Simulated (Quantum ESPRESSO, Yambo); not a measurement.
BaF2 (1T monolayer), treated twice.

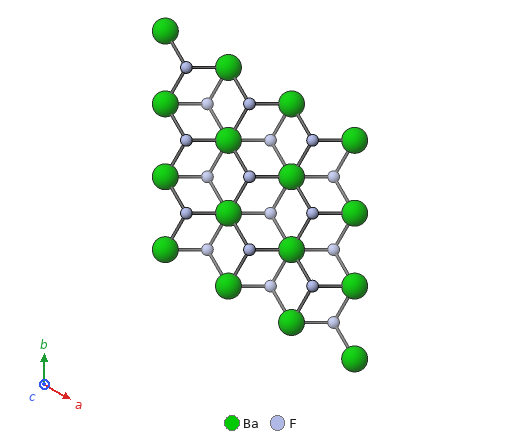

The structure (barium green, fluorine light blue). 3×3×1 cells are drawn. Some periodic images of atoms are drawn too.

The cell holds 3 atoms: 1 Ba and 2 F. Its edges and angles: a = 4.217 Å, b = 4.217 Å, c = 15.000 Å, α = 90.0°, β = 90.0°, γ = 120.0°. Vacuum lies along c.

```xyz
3
Lattice="4.2167 0.0000 0.0000 -2.1084 3.6518 0.0000 0.0000 0.0000 15.0000" Properties=species:S:1:pos:R:3
Ba    0.0000    0.0000    7.5000
F     0.0000    2.4345    8.4770
F     2.1084    1.2173    6.5230
```

The structure was relaxed with PBE. The runs that relaxed it are not among those shown. Spin-orbit coupling is left out unless a run names it.

The first (Yambo, G0W0 on PBE, norm-conserving files, 6×6×1 mesh, 194 bands, screening to 142.9 eV, Godby-Needs plasmon pole) moved the gap on the mesh from 6.24 eV to 9.78 eV.

What gap does the second give (Yambo, G0W0 on PBE with spin-orbit coupling, norm-conserving files, 6×6×1 mesh, 152 bands, screening to 88.4 eV, Godby-Needs plasmon pole)?

9.86 eV, that is +0.09 eV from the first. Spin-orbit coupling splits the edge states.

In the G0W0 run levels were corrected at 1 k point alone, so a gap called «on the mesh» is the least over those, and an edge elsewhere would be missed.

Wall times in the study that this comes from, which may hold more runs than are used here (BaF2, 3 atoms, cutoff 72 Ry), all on 4 MPI ranks of Arm Neoverse V2, shared host:

| program | run | level | k-mesh | bands | wall time |
| --- | --- | --- | --- | --- | --- |
| Quantum ESPRESSO's pw.x | SCF | PBE | 9×9×1 | – | 14 s |
| Quantum ESPRESSO's pw.x | states at fixed density | PBE | 6×6×1 | 194 | 55 s |
| Quantum ESPRESSO's pw.x | SCF | PBE, spin-orbit | 9×9×1 | – | 58 s |
| Quantum ESPRESSO's pw.x | states at fixed density | PBE, spin-orbit | 6×6×1 | 388 | 5.8 min |

Each time is that of one step. Some steps read the files of earlier runs, which need not all be listed here.

[Paths, hosts, dates, memory and timing lines, banners, echoed tables and standing remarks are left out of the program output.]

[Logs are printed without paths, hosts, clocks, repeated set-up lines and the standing remarks that a program may print on its own settings, such as how far it seeks lower states.]

[Runs of the session that timed out or met a known fault of the program may be left out.]

[Hosts, paths, dates, database ids (printed as entryN), source tags and the programs' standing remarks are cut or masked in the printed files.]

[This study's Quantum ESPRESSO runs used version 7.5.]
